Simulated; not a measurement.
```
Ga
1.0
     2.88379    0.00000    0.00000
     0.00000    2.88379    0.00000
     0.00000    0.00000    4.54658
Ga
2
Cartesian
  0.0000 0.0000 2.2733
  1.4419 1.4419 0.0000
```

Space group I4/mmm; a hypothetical structure, generated by program; computed pressure about −3 GPa in this cell; computed without spin polarisation.

These are results of DFT r2SCAN, scalar-relativistic, plane waves, PAW, not measurements.

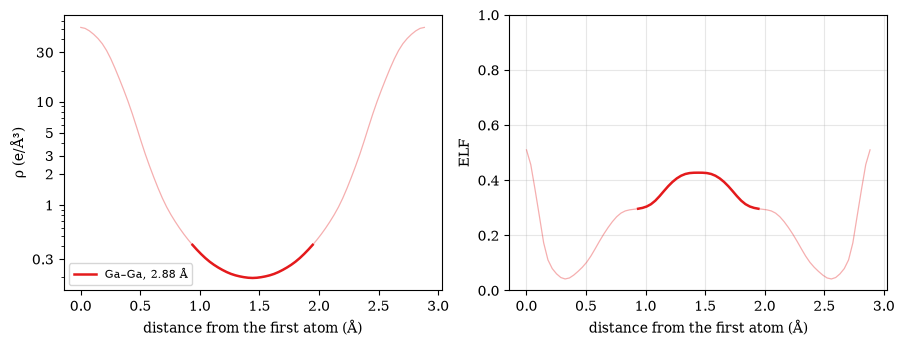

Ga. Valence electron density and ELF along straight lines between neighbouring atoms. Thin, pale parts lie inside the atomic spheres.

The density is the valence pseudo-density of a PAW calculation; it isn't the true density close to the nuclei.

> What can be read from the curves?

Ga–Ga (2.88 Å): ρ is about 0.2 e/Å³ halfway; the ELF is about 0.45 at the midpoint.

The r2SCAN single point behind this took 48 s of wall time on one thread of Intel Xeon 6975P-C (Granite Rapids), with a peak memory of 0.96 GiB. The host was shared, so the time is rough. The program was a development build.
